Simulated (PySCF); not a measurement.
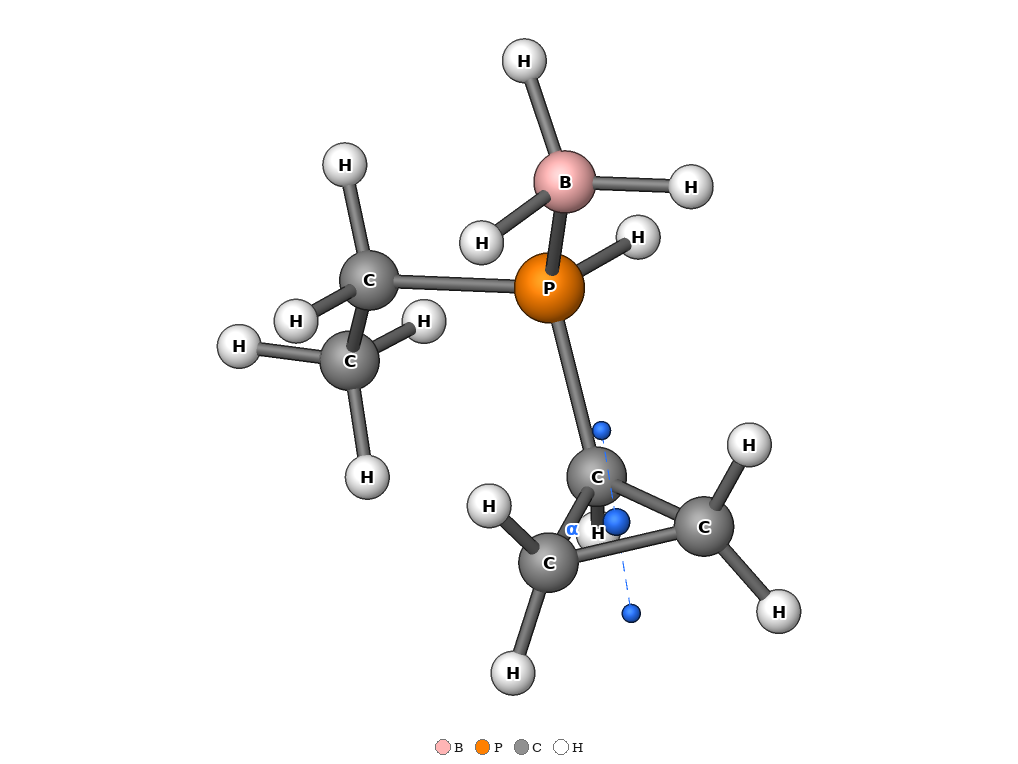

The small points mark where nucleus-independent chemical shifts (NICS) were computed: at the centre of each lettered ring and 1 Å above and below it. The geometry was computed by an optimisation with PBE0-D3(BJ)/def2-SVP. No frequency run is at hand to confirm it as a minimum. Level of theory: GIAO PBE0/pcSseg-1 NMR shielding, non-relativistic, gas phase (PySCF 2.14.0).

Give NICS(0), NICS(1) and the out-of-plane component NICS(1)zz for each ring (means of the two sides).

```
ring  members  NICS(0)  NICS(1)  NICS(1)zz
   α       C3    −45.2     −8.9      −24.8
```

Values in ppm.

Run time: the PBE0/pcSseg-1 NMR shielding run behind this (21 atoms in its input) needed 24 s of wall time on one thread of Arm Neoverse V2, with a peak memory of 0.9 GiB. The host was shared with other jobs, which can slow a run.
